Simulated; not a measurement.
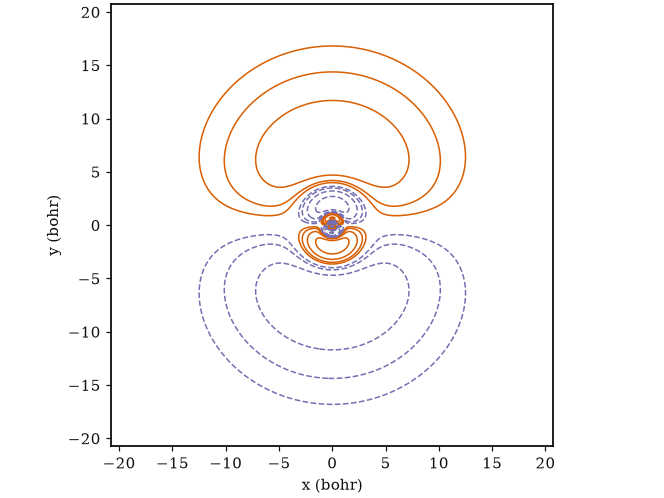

Fig. 1: One occupied orbital is shown. In the xy plane through the nucleus, contours of ψ are drawn, solid for positive and dashed for negative values, each about twice the one before. The radial function comes from the spherical calculation and is multiplied by a real spherical harmonic; the overall sign is chosen so that the largest lobe of P(r) is positive; at the scalar-relativistic level it is the large component. It is 7p(y). It has the nodal plane xz and 5 radial nodes, at r = 0.0692, 0.199, 0.472, 1.17 and 3.81 bohr; only the outer 2 can be made out at this scale. The outermost maximum of P² lies at 8.85 bohr, ⟨r⟩ = 9.64 bohr, 90 % of the charge lies within 13.7 bohr, and the eigenvalue is −1.14 eV, with 1 electron in the shell.

## Atomic calculation, with input and output: Pb

Atomic lead (Pb) in the configuration [Xe] 4f14 5d10 6s2 6p1 7p1. Computed at this level: scalar-relativistic Kohn-Sham, PBE, spin-unpolarised, spherical densities, finite nucleus (the in-house radial solver).

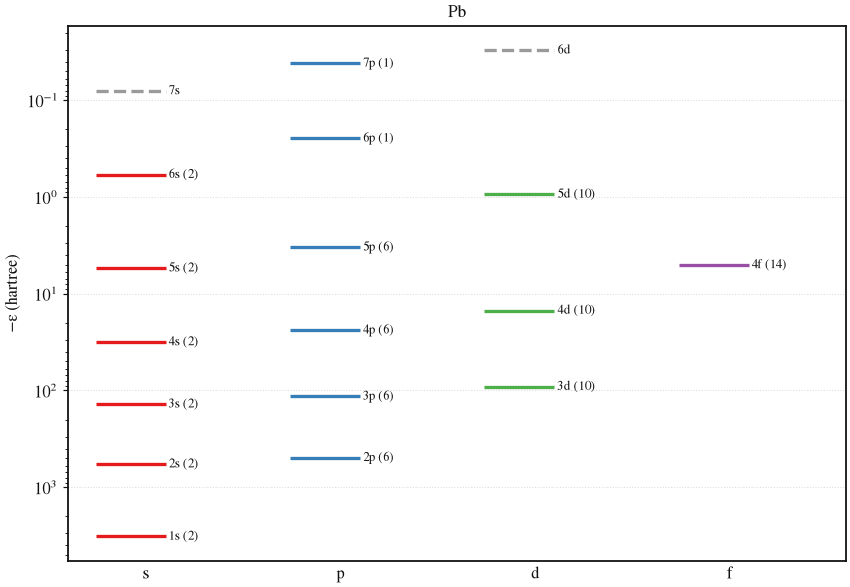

Fig. 2: The occupied levels and a few empty ones, on a logarithmic scale of binding energy, are drawn (occupations in brackets, empty levels dashed). The highest occupied level is 7p at −0.0417 hartree. The highest 3 occupied levels, from the top down, are 7p (−0.0417 hartree), 6p (−0.248 hartree), 6s (−0.590 hartree). The lowest empty level drawn is 7s at −0.0804 hartree, below the highest occupied one, so this filling isn't the aufbau one. The order isn't aufbau: the empty 7s level lies under the highest occupied one.

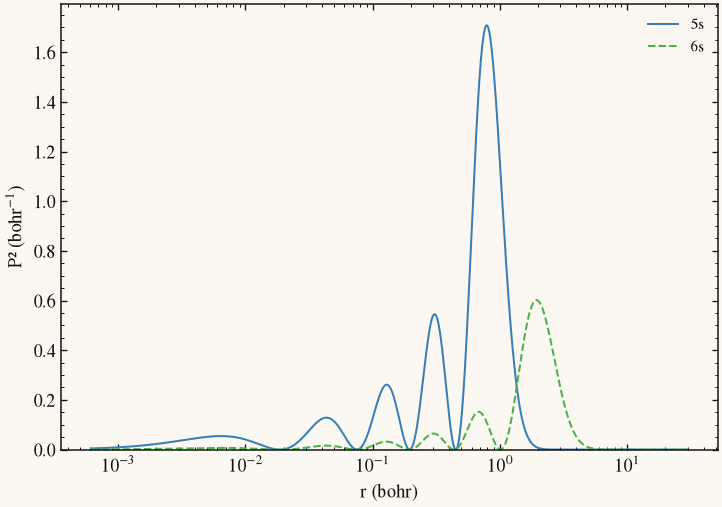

Fig. 3: The radial probability densities P² of 6s and 5s. 5s: outer maximum at 0.789 bohr, ⟨r⟩ = 0.854 bohr, 4 nodes, eigenvalue −148.5 eV; 6s: outer maximum at 1.95 bohr, ⟨r⟩ = 2.25 bohr, 5 nodes, eigenvalue −16.1 eV.

These pictures come from the run below.

Input file:
```
Z 82
configuration [Hg] 6p1 7p1 7s0 6d0
relativity scalar-relativistic
functional pbe,pbe
spin unpolarised
nucleus finite rms 5.5012 fm
c 137.035999084
```

Energies in input and log are in hartree, lengths in bohr (the nuclear radius in fm).

Output:
```
1s      1   2.0000       -3236.82856503
2s      1   2.0000        -579.13231766
2p      1   6.0000        -497.00146378
3s      1   2.0000        -139.15197248
3p      1   6.0000        -115.58729682
3d      1  10.0000         -91.49351194
4s      1   2.0000         -31.63092149
4p      1   6.0000         -23.90430219
4d      1  10.0000         -14.94307749
4f      1  14.0000          -5.04983871
5s      1   2.0000          -5.45880588
5p      1   6.0000          -3.32024090
5d      1  10.0000          -0.94306947
6s      1   2.0000          -0.59000633
6p      1   1.0000          -0.24841924
7p      1   1.0000          -0.04174865
7s      1   0.0000          -0.08043500
6d      1   0.0000          -0.03057196
Etot -20875.893434044403
Ekin 23578.00749531827
Encl -52093.69409827444
Eh 8025.9653983581675
Exc -386.17222944639957
err 1.1128715297318927e-08
it 16
```

Orbitals:

```tsv
orbital	occupation	energy (eV)	⟨r⟩ (bohr)	outer maximum (bohr)
1s	2	−88078.6	0.01606	0.00985
2s	2	−15759.0	0.06762	0.0572
2p	6	−13524.1	0.06144	0.0476
3s	2	−3786.5	0.1746	0.161
3p	6	−3145.3	0.1765	0.161
3d	10	−2489.7	0.1599	0.131
4s	2	−860.721	0.3843	0.362
4p	6	−650.469	0.4100	0.382
4d	10	−406.622	0.4310	0.388
5s	2	−148.542	0.8538	0.789
4f	14	−137.413	0.4538	0.350
5p	6	−90.348	0.9771	0.882
5d	10	−25.662	1.300	1.07
6s	2	−16.055	2.250	1.95
6p	1	−6.760	3.055	2.53
7s	0	−2.189	7.049	6.15
7p	1	−1.136	9.637	8.85
6d	0	−0.832	8.690	7.79
```

Key numbers:

- outcome: converged
- total energy: −20875.8934 hartree
- kinetic energy: 23578.0075 hartree
- electron–nucleus energy: −52093.6941 hartree
- Hartree energy: 8025.9654 hartree
- exchange–correlation energy: −386.172229 hartree
- radius at density 0.001 e/bohr³: 4.25 bohr
- SCF iterations: 16
- hardware: 1 CPU thread, shared host

Timing: the run behind this took 0.2 s (wall time) on one thread (processor not recorded).
